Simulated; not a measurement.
# SiH$_{5}$ (charge −1): single-point calculation

System: SiH$_{5}$, charge −1.
Method: RPBE/6-311+G**, RKS, dispersion D3(BJ)-ATM.

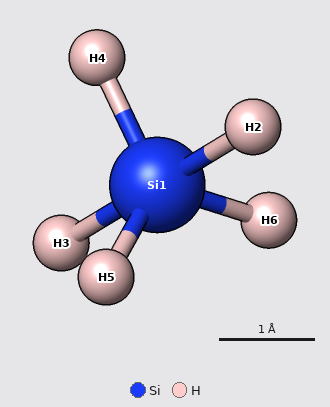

Fig. 1: The input geometry (ball-and-stick view, seen at a tilt; atoms are numbered from 1 in the order of the input).

Input
```yaml
crystal:
  periodic: [false, false, false]
  atoms:
    - {symbol: Si, position_ang: [-0.000240, 0.000230, 0.001470]}
    - {symbol: H, position_ang: [-0.019890, -0.007790, 1.639910]}
    - {symbol: H, position_ang: [0.021790, 0.007860, -1.642440]}
    - {symbol: H, position_ang: [1.490630, 0.011850, 0.019200]}
    - {symbol: H, position_ang: [-0.757550, 1.285100, -0.002620]}
    - {symbol: H, position_ang: [-0.734730, -1.297250, -0.015520]}
basis:
  gaussian:
    orbitals: 6-311+G_st__st_.json
total_charge: -1
hamiltonian:
  xc: {name: RPBE}
  dispersion: d3bjatm
```

Run on 1 thread of Intel Xeon @ 2.70GHz, 189 GiB of memory available, shared host.

Launched with:
```bash
dft run in.yaml --threads 1 --pin off --max-ram 2610MiB --events-out events.jsonl --progress --plain --runs-dir runs
```

The program's output
```
Functional definition: RPBE
  name "RPBE"
  parameter kappa = 0.804
  parameter beta = 0.06672455060314922
  exchange = rpbe_x(kappa = kappa, mu = beta*pi^2/3)
  correlation = pbe_c(beta = beta)
456 factors; their error is unknown
mean field evaluation 1: about -7956.4057 eV, gradient 1.4e1 eV
mean field evaluation 2: about -7957.0143 eV, gradient 6.9e0 eV
mean field evaluation 4: about -7957.1762 eV, gradient 5.3e-1 eV
mean field evaluation 8: about -7957.1714 eV, gradient 5.4e-3 eV
mean field -7957.17140047 eV, -292.4206554026 hartree, gradient 7.2e-5 eV, S^2 0.000000; 0 other end points of the search recorded, 0 dependent functions left out
reference -7957.17146198 eV, -292.4206576633 hartree; 10, 10 occupied and 51, 51 virtual orbitals, 456 factors
Total energy: -7957.60027241 eV, -292.4364161557 hartree
```

Results in brief

| quantity | value |
| --- | --- |
| outcome | converged |
| total energy | −292.436416 hartree |
| SCF energy | −292.420658 hartree |
| dispersion energy | −0.015758 hartree |
| basis functions | 61 |
| SCF solution under orbital rotations | stable |
| wall time | 1 s |
| peak memory | 0.091 GiB |
